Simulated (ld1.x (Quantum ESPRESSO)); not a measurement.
**Pseudopotential generation for Sm: PAW, LDA (PW92)**

Aim: build the potential from the settings below, then test how well it stands in for the atom: other configurations, scattering, ghost states and the plane-wave cutoff that it needs.

Method: ld1.x (Quantum ESPRESSO) 7.5, LDA (PW92), scalar-relativistic.

## 1. The atom and the settings

Typed settings, in words:

```
element                 : samarium (Sm, Z = 62)
type                    : PAW
frozen core             : [Kr] 4d10
valence charge          : 16
reference configuration : 4f6 5s2 5p6 5d0 6s2 6p0
partial waves           : 5s (bound): rcut 1.85, rcutus 2.35 bohr; 6s (bound): rcut 1.85, rcutus 2.35 bohr; 5p (bound): rcut 2.20, rcutus 2.60 bohr; 6p (bound, empty): rcut 2.20, rcutus 2.60 bohr; 5d (bound, empty): rcut 1.75, rcutus 2.15 bohr; 5d channel at 0.3 Ry: rcut 1.75, rcutus 2.15 bohr; 4f (bound): rcut 0.75, rcutus 0.80 bohr; 4f channel at 0.25 Ry: rcut 0.75, rcutus 0.80 bohr
local potential         : all-electron potential smoothed inside 1.00 bohr (lloc = -1)
core correction         : not asked for
augmentation charge     : PSQ, inside the norm-conserving radii
```

An earlier all-electron run gives the scale for the radii.

All-electron outer shells of the reference configuration (LDA (PW92), scalar-relativistic, ld1.x):

```
shell  level (eV)  outermost node (bohr)  outermost maximum (bohr)
   4p     -246.92                   0.30                      0.56
   4d     -128.67                   0.28                      0.59
   5s      -43.39                   0.69                      1.27
   5p      -23.32                   0.74                      1.43
   6s       -3.72                   1.70                      3.62
   4f       -2.67                      –                      0.61
   5d       -1.83                   0.84                      2.19
   6p       -1.25                   2.06                      4.94
```

## 2. Generating the potential

Sm.in

```
 &input
   title='Sm', zed=62., rel=1, dft='PW', iswitch=3,
   config='[Xe] 4f6 5d0 6s2 6p0',
   nld=4, rlderiv=2.85, eminld=-5.0, emaxld=5.0, deld=0.02
 /
 &inputp
   pseudotype=3, lpaw=.true., tm=.true., lloc=-1, rcloc=1.00,
   nlcc=.false.,
   which_augfun='PSQ', rmatch_augfun_nc=.true.,
   file_pseudopw='Sm.UPF', file_wfcaegen='ae.wfc', file_wfcncgen='nc.wfc', file_beta='beta', file_chi='chi', file_wfcusgen='us.wfc'
 /
8
5S  1  0   2.00   0.00  1.85  2.35  0.0
6S  2  0   2.00   0.00  1.85  2.35  0.0
5P  2  1   6.00   0.00  2.20  2.60  0.0
6P  3  1   0.00   0.00  2.20  2.60  0.0
5D  3  2   0.00   0.00  1.75  2.15  0.0
5D  3  2   0.00   0.30  1.75  2.15  0.0
4F  4  3   6.00   0.00  0.75  0.80  0.0
4F  4  3   0.00   0.25  0.75  0.80  0.0
 &test
   configts(1)='4f6 5s2 5p6 5d0 6s2 6p0'
 /
```

Launch:

```console
$ ld1.x < Sm.in > Sm.out
```

What the program wrote to Sm.out (without the banner and most projector matrices):

```text
     Program LD1 v.7.5
     --------------------------- All-electron run ----------------------------

     Sm
     scalar relativistic calculation

     atomic number is 62.00
     dft =PW   lsd =0 sic =0 latt =0  beta=0.20 tr2=1.0E-14
     Exchange-correlation= PW
                           (   1   4   0   0   0   0   0)
     mesh =1259 r(mesh) =  99.27220 a.u. xmin = -7.00 dx = 0.01250
     1 Ry =  13.60569312 eV, c = 137.03599908

     n l     nl                  e(Ry)          e(Ha)          e(eV)
     1 0     1S 1( 2.00)     -3427.6027     -1713.8014    -46634.9109
     2 0     2S 1( 2.00)      -560.1818      -280.0909     -7621.6614
     2 1     2P 1( 6.00)      -499.9238      -249.9619     -6801.8101
     3 0     3S 1( 2.00)      -122.6938       -61.3469     -1669.3342
     3 1     3P 1( 6.00)      -103.8567       -51.9284     -1413.0428
     4 0     4S 1( 2.00)       -24.3427       -12.1714      -331.1996
     4 1     4P 1( 6.00)       -18.1484        -9.0742      -246.9209
     3 2     3D 1(10.00)       -78.2968       -39.1484     -1065.2823
     5 0     5S 1( 2.00)        -3.1893        -1.5947       -43.3931
     5 1     5P 1( 6.00)        -1.7142        -0.8571       -23.3234
     4 2     4D 1(10.00)        -9.4573        -4.7287      -128.6736
     4 3     4F 1( 6.00)        -0.1960        -0.0980        -2.6673
     5 2     5D 1( 0.00)        -0.1347        -0.0674        -1.8328
     6 0     6S 1( 2.00)        -0.2735        -0.1368        -3.7214
     6 1     6P 1( 0.00)        -0.0922        -0.0461        -1.2550

     final scf error:  6.2E-15 reached in  29 iterations

     Etot =  -20839.994721 Ry,  -10419.997361 Ha, -283542.572859 eV

     Ekin =   22272.829290 Ry,   11136.414645 Ha,  303037.280302 eV
     Encl =  -50748.692257 Ry,  -25374.346129 Ha, -690471.133245 eV
     Eh   =    8091.892247 Ry,    4045.946123 Ha,  110095.802692 eV
     Exc  =    -456.024001 Ry,    -228.012000 Ha,   -6204.522608 eV

     normalization and overlap integrals

     s(1S/1S) =  1.000000  <r> =   0.0228  <r2> =    0.0007  r(max) =   0.0144
     s(2S/2S) =  1.000000  <r> =   0.0971  <r2> =    0.0111  r(max) =   0.0819
     s(2P/2P) =  1.000000  <r> =   0.0855  <r2> =    0.0089  r(max) =   0.0662
     s(3S/3S) =  1.000000  <r> =   0.2552  <r2> =    0.0744  r(max) =   0.2341
     s(3P/3P) =  1.000000  <r> =   0.2535  <r2> =    0.0745  r(max) =   0.2283
     s(4S/4S) =  1.000000  <r> =   0.5794  <r2> =    0.3791  r(max) =   0.5408
     s(4P/4P) =  1.000000  <r> =   0.6136  <r2> =    0.4284  r(max) =   0.5615
     s(3D/3D) =  1.000000  <r> =   0.2311  <r2> =    0.0628  r(max) =   0.1869
     s(5S/5S) =  1.000000  <r> =   1.4085  <r2> =    2.2350  r(max) =   1.2654
     s(5P/5P) =  1.000000  <r> =   1.6629  <r2> =    3.1514  r(max) =   1.4339
     s(4D/4D) =  1.000000  <r> =   0.6710  <r2> =    0.5229  r(max) =   0.5903
     s(4F/4F) =  1.000001  <r> =   1.0180  <r2> =    1.4665  r(max) =   0.6129
     s(5D/5D) =  1.000000  <r> =   3.2915  <r2> =   13.5869  r(max) =   2.1932
     s(6S/6S) =  1.000000  <r> =   4.2610  <r2> =   20.6451  r(max) =   3.6160
     s(6P/6P) =  1.000000  <r> =   5.9583  <r2> =   40.7716  r(max) =   4.9425

     ------------------------ End of All-electron run ------------------------

     --------------------- Generating PAW atomic setup --------------------

      Generating local potential from pseudized AE potential:
      Matching radius rcloc =   1.0000

      Local pseudo, rcloc= 0.998 Estimated cut-off energy=    24.85 Ry

      Computing core charge for PAW:

       r > 0.90 : true rho core
       r < 0.90 : rho core = a sin(br)/r    a=  30.87  b=   2.95

      Integrated core pseudo-charge :  12.39
      Wfc-us  5S rcutus= 2.335  Estimated cut-off energy=    10.19 Ry
      Wfc-us  6S rcutus= 2.335  Estimated cut-off energy=    20.62 Ry
      Wfc-us  5P rcutus= 2.580  Estimated cut-off energy=    12.76 Ry
      Wfc-us  6P rcutus= 2.580  Estimated cut-off energy=    23.47 Ry
      Wfc-us  5D rcutus= 2.166  Estimated cut-off energy=    23.59 Ry
      Wfc-us  5D rcutus= 2.166  Estimated cut-off energy=    24.43 Ry
      Wfc-us  4F rcutus= 0.797  Estimated cut-off energy=   242.99 Ry
      Wfc-us  4F rcutus= 0.797  Estimated cut-off energy=   244.37 Ry

     Required augmentation: PSQ   radius:    2.600000

     Q pseudized with Bessel functions
     Expected ecutrho=    1044.6407 due to l1=  3   l2=  3

     Estimated PAW energy = -589.389228 Ryd

     The PAW screened D coefficients
    16.22613     9.32246     0.00000     0.00000     0.00000     0.00000
     0.00000     0.00000
     9.32246     5.17240     0.00000     0.00000     0.00000     0.00000
     0.00000     0.00000
     0.00000     0.00000     1.97979     1.52535     0.00000     0.00000
     0.00000     0.00000
     0.00000     0.00000     1.52535     0.83500     0.00000     0.00000
     0.00000     0.00000
     0.00000     0.00000     0.00000     0.00000     0.34940     0.35882
     0.00000     0.00000
     0.00000     0.00000     0.00000     0.00000     0.35882     0.36961
     0.00000     0.00000
     0.00000     0.00000     0.00000     0.00000     0.00000     0.00000
    -4.85860    -3.59631
     0.00000     0.00000     0.00000     0.00000     0.00000     0.00000
    -3.59631    -2.66154

     The PAW descreened D coefficients (US)
     3.62117     2.03673     0.00000     0.00000     0.00000     0.00000
     0.00000     0.00000
     2.03673    -0.29015     0.00000     0.00000     0.00000     0.00000
     0.00000     0.00000
     0.00000     0.00000     5.45305     0.22971     0.00000     0.00000
     0.00000     0.00000
     0.00000     0.00000     0.22971    -0.90193     0.00000     0.00000
     0.00000     0.00000
     0.00000     0.00000     0.00000     0.00000     0.43961     0.43241
     0.00000     0.00000
     0.00000     0.00000     0.00000     0.00000     0.43241     0.42502
     0.00000     0.00000
     0.00000     0.00000     0.00000     0.00000     0.00000     0.00000
     3.26381     2.46515
     0.00000     0.00000     0.00000     0.00000     0.00000     0.00000
     2.46515     1.86660

     ------------------- End of pseudopotential generation -------------------

     [... the all-electron block is printed once more ...]


     Computing logarithmic derivative in   2.83385
     Computing logarithmic derivative in   2.83385
     Computing the partial wave expansion
     R is outside the sphere for l=    0 j= 0.00
     R is outside the sphere for l=    0 j= 0.00
     R is outside the sphere for l=    1 j= 0.00
     R is outside the sphere for l=    1 j= 0.00
     R is outside the sphere for l=    2 j= 0.00
     R is outside the sphere for l=    2 j= 0.00
     R is outside the sphere for l=    3 j= 0.00
     R is outside the sphere for l=    3 j= 0.00

     ---------------------- Testing the pseudopotential ----------------------

     Sm
     scalar relativistic calculation

     atomic number is 62.00   valence charge is 16.00
     dft = SLA  PW   NOGX NOGC   lsd =0 sic =0 latt =0  beta=0.20 tr2=1.0E-14
     mesh =1259 r(mesh) =  99.27220 xmin = -7.00 dx = 0.01250

     n l     nl             e AE (Ry)        e PS (Ry)    De AE-PS (Ry)
     4 3     4F   1( 6.00)       -0.19604       -0.19604       -0.00000
     1 0     5S   1( 2.00)       -3.18934       -3.18942        0.00008
     2 1     5P   1( 6.00)       -1.71424       -1.71431        0.00008
     3 2     5D   1( 0.00)       -0.13471       -0.13475        0.00004
     2 0     6S   1( 2.00)       -0.27352       -0.27354        0.00003
     3 1     6P   1( 0.00)       -0.09224       -0.09226        0.00002

     eps = 8.6E-15  iter = 15

     Etot =  -20839.994721 Ry,  -10419.997361 Ha, -283542.572859 eV
     Etotps =  -589.388772 Ry,    -294.694386 Ha,   -8019.042759 eV

     Ekin =     317.248268 Ry,     158.624134 Ha,    4316.382573 eV
     Encl =    -599.634188 Ry,    -299.817094 Ha,   -8158.438751 eV
     Ehrt =     149.021136 Ry,      74.510568 Ha,    2027.535843 eV
     Ecxc =    -456.023987 Ry,    -228.011994 Ha,   -6204.522424 eV

     ---------------------- End of pseudopotential test ----------------------
```

Wall time 3.2 s (1 thread of Neoverse-V2, shared host). (Generation and the later configuration tests together.)

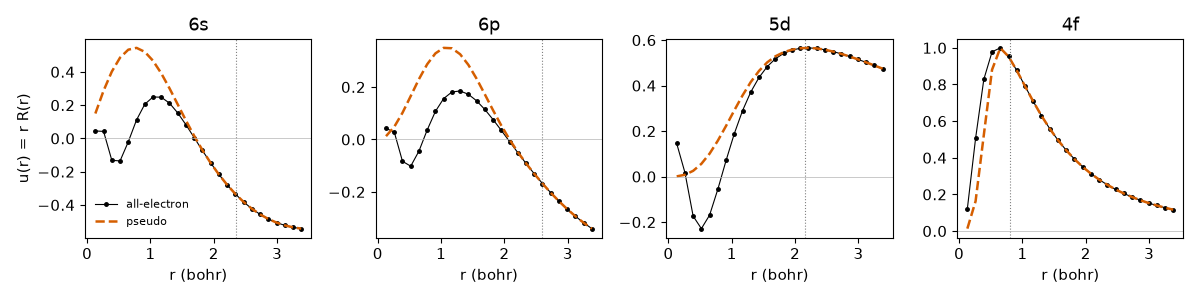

Bound waves of the atom and their pseudo partners (6s, 6p, 5d, 4f), with the matching radii dotted. The curves join 26 sampled radii, too few to resolve the innermost nodes.

(Part 1 of 2 ends here.)
